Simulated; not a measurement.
**Single-point calculation of Si$_{2}$H$_{4}$OF**

- system: Si$_{2}$H$_{4}$OF, multiplicity 2
- method: CCSD(T)/def2-SVP, UHF

The geometry was optimised with B3LYP/def2-SVP.

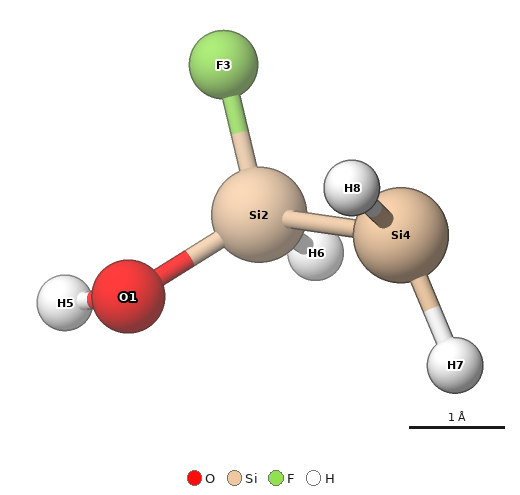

The structure as given in the input (ball-and-stick view, seen at a tilt; atoms are numbered from 1 in the order of the input). Bond lengths as drawn: F–Si 1.63 Å, H–O 0.97 Å, H–Si 1.49 Å, O–Si 1.66 Å and Si–Si 2.33 Å.

The input
```yaml
crystal:
  periodic: [false, false, false]
  atoms:
    - {symbol: O, position_ang: [-0.450628, -0.654636, 1.840778]}
    - {symbol: Si, position_ang: [-0.816770, -0.189445, 0.291182]}
    - {symbol: F, position_ang: [-1.752185, 1.147980, 0.337659]}
    - {symbol: Si, position_ang: [1.145488, 0.353955, -0.850872]}
    - {symbol: H, position_ang: [-1.165508, -0.989426, 2.397864]}
    - {symbol: H, position_ang: [-1.624721, -1.229314, -0.406881]}
    - {symbol: H, position_ang: [2.028289, -0.819084, -1.126333]}
    - {symbol: H, position_ang: [1.925836, 1.472871, -0.245197]}
basis:
  gaussian: {orbitals: def2-SVP}
magnetization: {spin_polarized: true, initial_magnetization: 1}
correlation: {method: ccsd_t, frozen_orbitals: {F: 1, H: 0, O: 1, Si: 5}}
scf: {omitted_lower_state_checks: [cluster_reference, increment]}
```

Machine: 1 thread of Arm Neoverse V1, 24 GiB of memory available, shared host.

Launched with:
```bash
dft run job.yaml --threads 1 --pin off --max-ram 3480MiB --events-out events.jsonl --progress --plain --runs-dir runs
```

Log
```
Functional definition: HF
  name "HF"
  exchange = exact_x
  correlation = 0
these checks for a lower state are left out or cut short: cluster_reference, increment
797 factors; integrals over basis functions are off by at most 1.1e-3 eV
mean field evaluation 1: about -20520.3767 eV, gradient 2.7e1 eV
mean field evaluation 2: about -20520.3781 eV, gradient 2.7e1 eV
mean field evaluation 4: about -20523.7039 eV, gradient 2.2e0 eV
mean field evaluation 8: about -20523.7685 eV, gradient 1.5e-1 eV
mean field -20523.76903005 eV, -754.2346003439 hartree, gradient 1.3e-6 eV, S^2 0.757775; 0 other end points of the search recorded, 0 dependent functions left out
12 core orbitals not correlated: weight in the atoms' cores, before any rotation towards them, 1.000 or more for the frozen orbitals, at most 0.000 for the correlated occupied ones
reference -20523.76903005 eV, -754.2346003439 hartree; 13, 12 occupied and 59, 60 virtual orbitals, 797 factors
second order -14.91797873 eV of doubles, -0.00000000 eV of singles
cycle   1  -15.44676998 eV  change   -5.3e-1 eV  update   9.6e-2
cycle   2  -15.85458139 eV  change   -4.1e-1 eV  update   2.9e-2
cycle   3  -15.96553169 eV  change   -1.1e-1 eV  update   1.6e-2
cycle   4  -15.96308816 eV  change    2.4e-3 eV  update   4.2e-3
cycle   5  -15.96149075 eV  change    1.6e-3 eV  update   1.9e-3
cycle   6  -15.96172492 eV  change   -2.3e-4 eV  update   7.8e-4
cycle   7  -15.96160988 eV  change    1.2e-4 eV  update   3.4e-4
cycle   8  -15.96165505 eV  change   -4.5e-5 eV  update   1.5e-4
cycle   9  -15.96173467 eV  change   -8.0e-5 eV  update   6.6e-5
cycle  10  -15.96171805 eV  change    1.7e-5 eV  update   3.0e-5
perturbative correction -0.32008092 eV, -0.0117627568 hartree
Total energy: -20540.05082902 eV, -754.8329454200 hartree
Checks for a lower state left out: cluster_reference, increment
```

Summary

| quantity | value |
| --- | --- |
| outcome | converged |
| total energy | −754.832945 hartree |
| SCF energy | −754.234600 hartree |
| MP2 energy | −754.782826 hartree |
| CCSD energy | −754.821183 hartree |
| correlation energy | −0.598345 hartree |
| (T) correction | −0.011763 hartree |
| basis functions | 84 |
| T1 diagnostic | 0.013 |
| ⟨S²⟩ | 0.758 |
| SCF solution under orbital rotations | stable |
| wall time | 17 s |
| peak memory | 0.47 GiB |
